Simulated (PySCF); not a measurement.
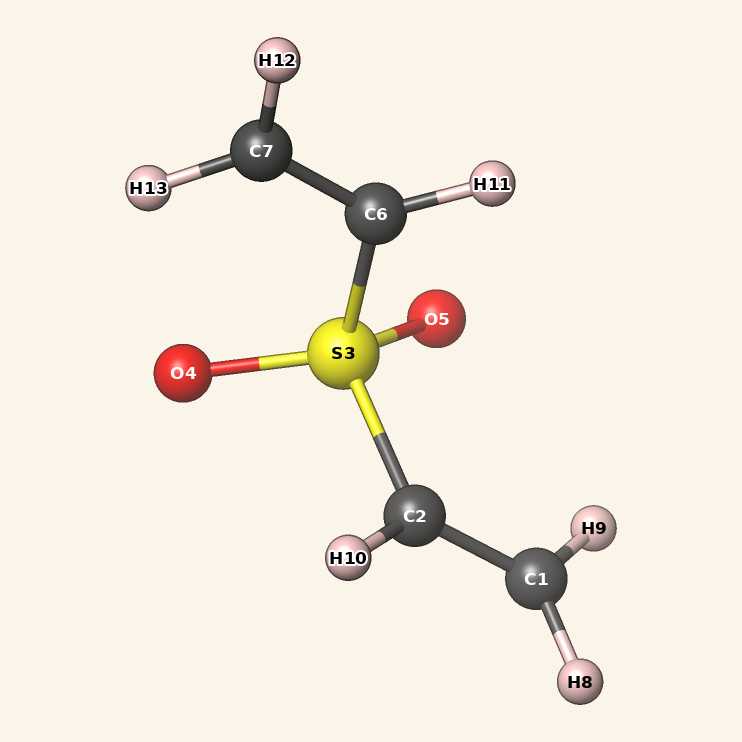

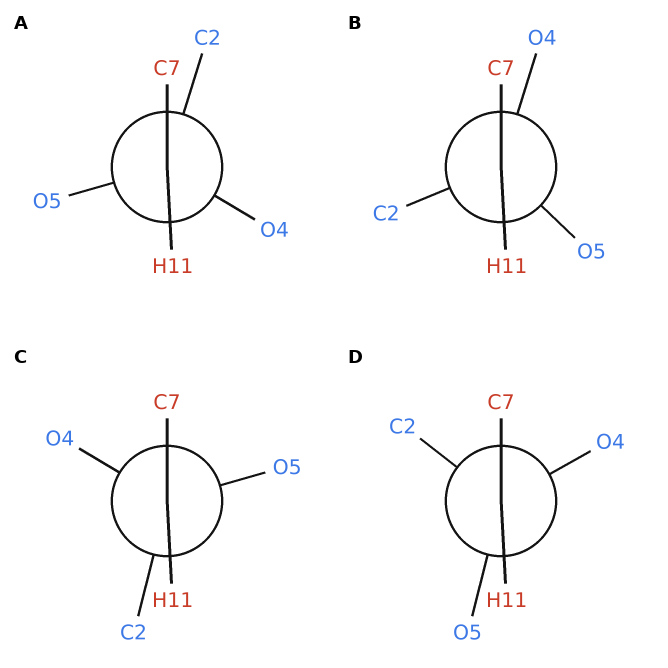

Distant atoms are faded towards the background colour. Bonds that would overlap in a projection are set slightly apart. The geometry was computed by an optimisation with PBE0-D3(BJ)/def2-SVP. No frequency run is at hand to confirm it as a minimum.

Q: Which Newman projection shows the view along C6–S3, with C6 in front?

A: B. The torsion angle C7–C6–S3–O4 is 1°, synperiplanar (eclipsed).

Run time: the PBE0-D3(BJ)/def2-SVP geometry optimisation behind this (13 atoms in its input) took 33 s of wall time on one thread (processor not recorded).
